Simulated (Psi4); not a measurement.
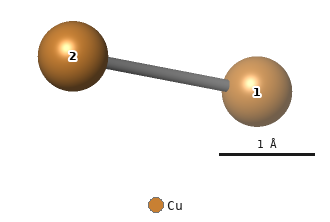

Figure 1. The structure (ball-and-stick view, seen at a tilt; atoms are numbered from 1 in the order of the input). Sticks mark near contacts. Bond lengths as drawn: Cu–Cu 2.22 Å.

Run report: Cu2, energy and gradient calculation

Cu2, SMILES [Cu][Cu], computed with B3LYP/6-31G*, RKS (Psi4 1.11).

Log
```
[-0.          0.          0.04975537]]
lov,

    h
    h
    h

    -----------------------------------------------------------------------

    Memory:     1.5 GiB
    Threads:    1
                ecpint, einsums, f̶o̶r̶t̶e̶, gauxc, gcp, g̶d̶m̶a̶, geometric, g̶p̶u̶_̶d̶f̶c̶c̶,
                i̶n̶t̶e̶g̶r̶a̶t̶o̶r̶x̶x̶, i̶p̶i̶, libefp, m̶d̶i̶, m̶p̶2̶d̶, m̶r̶c̶c̶, ooo,
                o̶p̶e̶n̶f̶e̶r̶m̶i̶o̶n̶p̶s̶i̶4̶, pcmsolver, p̶s̶i̶4̶f̶o̶c̶k̶c̶i̶, p̶s̶i̶x̶a̶s̶,
                p̶y̶e̶i̶n̶s̶u̶m̶s̶, r̶e̶s̶p̶, s̶i̶m̶i̶n̶t̶, s̶n̶s̶m̶p̶2̶,
                v̶2̶r̶d̶m̶_̶c̶a̶s̶s̶c̶f̶

gradient() will perform analytic gradient computation.

   => Loading Basis Set <=

    Name: 6-31G*
    Role: ORBITAL
    Keyword: BASIS

         ---------------------------------------------------------
                                   SCF
                              RKS Reference
                        1 Threads,   1525 MiB Core
         ---------------------------------------------------------

  ==> Geometry <==

    Molecular point group: c1
    Full point group: C_inf_v

    Geometry (in Angstrom), charge = 0, multiplicity = 1:

       Center              X                  Y                   Z               Mass
    ------------   -----------------  -----------------  -----------------  -----------------
         CU           0.000000000000     0.000000000000     0.000000000000    62.929597720000
         CU           0.000000000000     0.000000000000     2.219700000000    62.929597720000

  Running in c1 symmetry.

  Rotational constants: A = ************  B =      0.05437  C =      0.05437 [cm^-1]
  Rotational constants: A = ************  B =   1629.94774  C =   1629.94774 [MHz]
  Nuclear repulsion =  200.494676836270656

  Charge       = 0
  Multiplicity = 1
  Electrons    = 58
  Nalpha       = 29
  Nbeta        = 29

  ==> Algorithm <==

  SCF Algorithm Type is PK.
  DIIS enabled.
  MOM disabled.
  Fractional occupation disabled.
  Guess Type is SAD.
  Energy threshold   = 1.00e-09
  Density threshold  = 1.00e-08
  Integral threshold = 1.00e-12

  ==> Primary Basis <==

  Basis Set: 6-31G*
    Blend: 6-31G*
    Number of shells: 24
    Number of basis functions: 78
    Number of Cartesian functions: 78
    Spherical Harmonics?: false
    Max angular momentum: 3

  ==> DFT Potential <==

   => LibXC <=

    Version 7.1.2

   => Composite Functional: B3LYP <=

    B3LYP Hyb-GGA Exchange-Correlation Functional

    Deriv               =              1
    GGA                 =           TRUE
    Meta                =          FALSE

    Exchange Hybrid     =           TRUE
    MP2 Hybrid          =          FALSE

   => Exchange Functionals <=

    0.0800   Slater exchange
    0.7200         Becke 88

   => Exact (HF) Exchange <=

    0.2000               HF

   => Correlation Functionals <=

    0.1900   Vosko, Wilk & Nusair (VWN5_RPA)
    0.8100   Lee, Yang & Parr

   => LibXC Density Thresholds  <==

    XC_HYB_GGA_XC_B3LYP:  1.00E-15

   => Molecular Quadrature <=

    Radial Scheme          =       TREUTLER
    Pruning Scheme         =           NONE
    Nuclear Scheme         =       TREUTLER

    Blocking Scheme        =         OCTREE
    BS radius alpha        =              1
    Pruning alpha          =              1
    Radial Points          =             99
    Spherical Points       =            590
    Total Points           =         107760
    Total Blocks           =            944
    Max Points             =            253
    Max Functions          =             73
    Weights Tolerance      =       1.00E-15

  ==> Integral Setup <==

  Using in-core PK algorithm.
   Calculation information:
      Number of atoms:                   2
      Number of AO shells:              24
      Number of primitives:             86
      Number of atomic orbitals:        78
      Number of basis functions:        78

      Integral cutoff                 1.00e-12
      Number of threads:                 1

  Performing in-core PK
  Using 9495642 doubles for integral storage.
  We computed 40726 shell quartets total.
  Whereas there are 45150 unique shell quartets.

  ==> DiskJK: Disk-Based J/K Matrices <==

    J tasked:                  Yes
    K tasked:                  Yes
    wK tasked:                  No
    Memory [MiB]:              964
    Schwarz Cutoff:          1E-12

  Cached 100.0% of DFT collocation blocks in 0.175 [GiB].

  Minimum eigenvalue in the overlap matrix is 1.1944826073E-03.
  Reciprocal condition number of the overlap matrix is 2.3424357546E-04.
    Using symmetric orthogonalization.

  ==> Pre-Iterations <==

  SCF Guess: Superposition of Atomic Densities via on-the-fly atomic UHF (no occupation information).

   -------------------------
    Irrep   Nso     Nmo
   -------------------------
     A         78      78
   -------------------------
    Total      78      78
   -------------------------

  ==> Iterations <==

                        Total Energy        Delta E     RMS |[F,P]|

   @RKS iter SAD: -3276.02550164759077   -3.27603e+03   0.00000e+00
   @RKS iter   1: -3275.34371429018438    6.81787e-01   6.27300e-02 ADIIS/DIIS
   @RKS iter   2: -3201.62952237108766    7.37142e+01   1.44625e-01 ADIIS
   @RKS iter   3: -3276.75009293315270   -7.51206e+01   5.74048e-02 ADIIS/DIIS
   @RKS iter   4: -3280.26928203376428   -3.51919e+00   1.07770e-02 ADIIS/DIIS
   @RKS iter   5: -3280.37780577808326   -1.08524e-01   5.72185e-03 ADIIS/DIIS
   @RKS iter   6: -3280.42205532108801   -4.42495e-02   9.88146e-04 ADIIS/DIIS
   @RKS iter   7: -3280.42356555937067   -1.51024e-03   1.58742e-04 ADIIS/DIIS
   @RKS iter   8: -3280.42364716216935   -8.16028e-05   4.79780e-05 DIIS
   @RKS iter   9: -3280.42366149020290   -1.43280e-05   6.42006e-05 DIIS
   @RKS iter  10: -3280.42366940462898   -7.91443e-06   6.68276e-06 DIIS
   @RKS iter  11: -3280.42366977845950   -3.73831e-07   3.11209e-06 DIIS
   @RKS iter  12: -3280.42366992971392   -1.51254e-07   8.11462e-07 DIIS
   @RKS iter  13: -3280.42366993553605   -5.82213e-09   1.43805e-07 DIIS
   @RKS iter  14: -3280.42366993565702   -1.20963e-10   7.79170e-08 DIIS
   @RKS iter  15: -3280.42366993566702   -1.00044e-11   1.89961e-08 DIIS
   @RKS iter  16: -3280.42366993566702    0.00000e+00   1.54909e-09 DIIS
  Energy and wave function converged.

  ==> Post-Iterations <==

   Electrons on quadrature grid:
      Ntotal   =   57.9999987616 ; deviation = -1.238e-06

    Orbital Energies [Eh]
    ---------------------

    Doubly Occupied:

       1A   -322.910414     2A   -322.910391     3A    -38.725829
       4A    -38.725812     5A    -33.941236     6A    -33.941233
       7A    -33.931454     8A    -33.931454     9A    -33.931453
      10A    -33.931453    11A     -4.194203    12A     -4.193430
      13A     -2.705730    14A     -2.699621    15A     -2.682364
      16A     -2.682364    17A     -2.681821    18A     -2.681821
      19A     -0.222034    20A     -0.184776    21A     -0.183943
      22A     -0.183943    23A     -0.160705    24A     -0.160705
      25A     -0.158053    26A     -0.157147    27A     -0.157147
      28A     -0.154208    29A     -0.154208

    Virtual:

      30A     -0.080407    31A     -0.021702    32A     -0.021702
      33A      0.006185    34A      0.048296    35A      0.048296
      36A      0.099097    37A      0.151634    38A      0.207022
      39A      0.207022    40A      0.210247    41A      0.226678
      42A      0.283926    43A      0.283926    44A      0.479870
      45A      1.292277    46A      1.346654    47A      1.385330
      48A      1.464726    49A      1.464726    50A      1.472279
      51A      1.472279    52A      1.476290    53A      1.956836
      54A      1.956836    55A      1.984698    56A      2.063975
      57A      2.063976    58A      2.083969    59A      2.083969
      60A      2.141612    61A      2.141612    62A      2.323290
      63A      2.323290    64A      2.342228    65A      2.401077
      66A      2.401077    67A      2.414988    68A      2.455354
      69A      2.455354    70A      2.464097    71A      2.464097
      72A      2.498507    73A      2.498508    74A      2.675097
      75A      2.675097    76A      2.980389    77A     39.491266
      78A     39.581129

    Final Occupation by Irrep:
              A
    DOCC [    29 ]
    NA   [    29 ]
    NB   [    29 ]

  @RKS Final Energy: -3280.42366993566702

   => Energetics <=

    Nuclear Repulsion Energy =            200.4946768362706564
    One-Electron Energy =               -4978.9668490818175997
    Two-Electron Energy =                1606.4737948183360459
    DFT Exchange-Correlation Energy =    -108.4252925084559536
    Empirical Dispersion Energy =           0.0000000000000000
    VV10 Nonlocal Energy =                  0.0000000000000000
    Total Energy =                      -3280.4236699356670215

Computation Completed

Properties will be evaluated at   0.000000,   0.000000,   0.000000 [a0]

Properties computed using the SCF density matrix

 Multipole Moments:

 ------------------------------------------------------------------------------------
     Multipole            Electronic (a.u.)      Nuclear  (a.u.)        Total (a.u.)
 ------------------------------------------------------------------------------------

 L = 1.  Multiply by 2.5417464519 to convert [e a0] to [Debye]
 Dipole X            :          0.0000000            0.0000000            0.0000000
 Dipole Y            :          0.0000000            0.0000000            0.0000000
 Dipole Z            :       -121.6441273          121.6441273            0.0000000
 Magnitude           :                                                    0.0000000

 ------------------------------------------------------------------------------------

	total time  =          7 seconds =       0.12 minutes

         ------------------------------------------------------------
                                   SCF GRAD
         ------------------------------------------------------------

  ==> Geometry <==

    Molecular point group: c1
    Full point group: C_inf_v

    Geometry (in Angstrom), charge = 0, multiplicity = 1:

       Center              X                  Y                   Z               Mass
    ------------   -----------------  -----------------  -----------------  -----------------
         CU           0.000000000000     0.000000000000     0.000000000000    62.929597720000
         CU           0.000000000000     0.000000000000     2.219700000000    62.929597720000

  Nuclear repulsion =  200.494676836270656

  ==> Basis Set <==

  Basis Set: 6-31G*
    Blend: 6-31G*
    Number of shells: 24
    Number of basis functions: 78
    Number of Cartesian functions: 78
    Spherical Harmonics?: false
    Max angular momentum: 3

  ==> DirectJKGrad: Integral-Direct SCF Gradients <==

    Gradient:                    1
    J tasked:                  Yes
    K tasked:                  Yes
    wK tasked:                  No
    Integrals threads:           1
    Schwarz Cutoff:          1E-12

  ==> DFT Potential <==

   => LibXC <=

    Version 7.1.2

   => Composite Functional: B3LYP <=

    B3LYP Hyb-GGA Exchange-Correlation Functional

    Deriv               =              1
    GGA                 =           TRUE
    Meta                =          FALSE

    Exchange Hybrid     =           TRUE
    MP2 Hybrid          =          FALSE

   => Exchange Functionals <=

    0.0800   Slater exchange
    0.7200         Becke 88

   => Exact (HF) Exchange <=

    0.2000               HF

   => Correlation Functionals <=

    0.1900   Vosko, Wilk & Nusair (VWN5_RPA)
    0.8100   Lee, Yang & Parr

   => LibXC Density Thresholds  <==

    XC_HYB_GGA_XC_B3LYP:  1.00E-15

   => Molecular Quadrature <=

    Radial Scheme          =       TREUTLER
    Pruning Scheme         =           NONE
    Nuclear Scheme         =       TREUTLER

    Blocking Scheme        =         OCTREE
    BS radius alpha        =              1
    Pruning alpha          =              1
    Radial Points          =             99
    Spherical Points       =            590
    Total Points           =         107760
    Total Blocks           =            944
    Max Points             =            253
    Max Functions          =             73
    Weights Tolerance      =       1.00E-15

  -Total Gradient:
     Atom            X                  Y                   Z
    ------   -----------------  -----------------  -----------------
       1       -0.000000000001    -0.000000000000    -0.049755367910
       2       -0.000000000002     0.000000000000     0.049755367660

	total time  =          6 seconds =       0.10 minutes

Properties will be evaluated at   0.000000,   0.000000,   0.000000 [a0]

Properties computed using the B3LYP density matrix

 Multipole Moments:

 ------------------------------------------------------------------------------------
     Multipole            Electronic (a.u.)      Nuclear  (a.u.)        Total (a.u.)
 ------------------------------------------------------------------------------------

 L = 1.  Multiply by 2.5417464519 to convert [e a0] to [Debye]
 Dipole X            :          0.0000000            0.0000000            0.0000000
 Dipole Y            :          0.0000000            0.0000000            0.0000000
 Dipole Z            :       -121.6441273          121.6441273            0.0000000
 Magnitude           :                                                    0.0000000

 ------------------------------------------------------------------------------------
  Lowdin Charges: (a.u.)
   Center  Symbol    Alpha    Beta     Spin     Total
       1    CU    14.50000 14.50000  0.00000 -0.00000
       2    CU    14.50000 14.50000  0.00000  0.00000

  Total alpha = 29.00000, Total beta = 29.00000, Total charge =  0.00000

  Mayer Bond Indices:

  Irrep: 1 Size: 2 x 2

                 1                   2

    1     0.00000000000000     1.06573897910759
    2     1.06573897910759     0.00000000000000

  Atomic Valences:

 #  #
 Irrep: 1
      1:    1.065738979107587
      2:    1.065738979107587
```

Standard output
```
gradient / Eh bohr^-1
[[-0.       -0.       -0.049755]
 [-0.        0.        0.049755]]
energy = -3280.4236699357 Eh
CURRENT ENERGY                                  -3280.4236699357
CURRENT REFERENCE ENERGY                        -3280.4236699357
DD SOLVATION ENERGY                                 0.0000000000
DFT FUNCTIONAL TOTAL ENERGY                     -3280.4236699357
DFT TOTAL ENERGY                                -3280.4236699357
DFT VV10 ENERGY                                     0.0000000000
DFT XC ENERGY                                    -108.4252925085
GRID ELECTRONS ALPHA                               28.9999993808
GRID ELECTRONS BETA                                28.9999993808
GRID ELECTRONS TOTAL                               57.9999987616
NUCLEAR REPULSION ENERGY                          200.4946768363
ONE-ELECTRON ENERGY                             -4978.9668490818
PCM POLARIZATION ENERGY                             0.0000000000
PE ENERGY                                           0.0000000000
SCF ITERATION ENERGY                            -3280.4236699357
SCF ITERATIONS                                     16.0000000000
SCF TOTAL ENERGY                                -3280.4236699357
TWO-ELECTRON ENERGY                              1606.4737948183
XC GRID RADIAL POINTS                              99.0000000000
XC GRID SPHERICAL POINTS                          590.0000000000
XC GRID TOTAL POINTS                           107760.0000000000
```

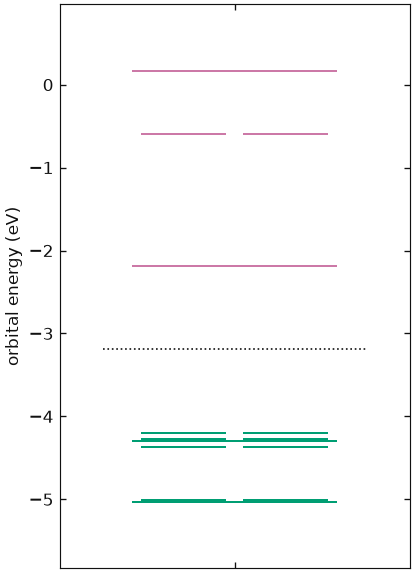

Figure 2. Orbital energies near the frontier; the dotted line parts filled from empty levels, and levels within 0.02 eV of each other stand side by side. Highest filled −4.20 eV, lowest empty −2.19 eV, 2.01 eV apart.

This output came from the following input.

The input (cu2.py)
```python
import psi4

psi4.set_memory(1600000000)
psi4.set_num_threads(1)
psi4.set_output_file('run.log', False)

with open('cu2.xyz') as f:
    atoms = ''.join(f.readlines()[2:])
geom = psi4.geometry('0 1\n' + atoms + 'symmetry c1\nno_reorient\nno_com')

psi4.set_options({
    'basis': '6-31G*',
    'reference': 'rks',
    'puream': False,
    'e_convergence': 1e-09,
    'd_convergence': 1e-08,
    'scf_type': 'pk',
    'dft_radial_points': 99,
    'dft_spherical_points': 590,
})

e_tot, wfn = psi4.gradient("b3lyp", molecule=geom, return_wfn=True)
psi4.oeprop(wfn, "LOWDIN_CHARGES", "DIPOLE", "MAYER_INDICES", title="B3LYP")
print('gradient / Eh bohr^-1')
print(e_tot.np.round(6))
print(f'energy = {wfn.energy():.10f} Eh')
for k, v in sorted(psi4.core.scalar_variables().items()):
    print(f'{k:45s} {v:18.10f}')
```

File cu2.xyz
```
2
Cu2
Cu     0.000000     0.000000     0.000000
Cu     0.000000     0.000000     2.219700
```

Command:
```bash
python cu2.py
```

Key numbers

```csv
quantity,value
outcome,converged
total energy,−3280.423670 hartree
basis functions,78
largest force,2.559 eV/Å
HOMO,−4.20 eV
LUMO,−2.19 eV
dipole moment,0.00 D
hardware,"1 thread of Intel Xeon @ 2.50GHz (Skylake/Cascade Lake), 16 GiB of memory available, shared host"
wall time,15 s
peak memory,0.47 GiB
```
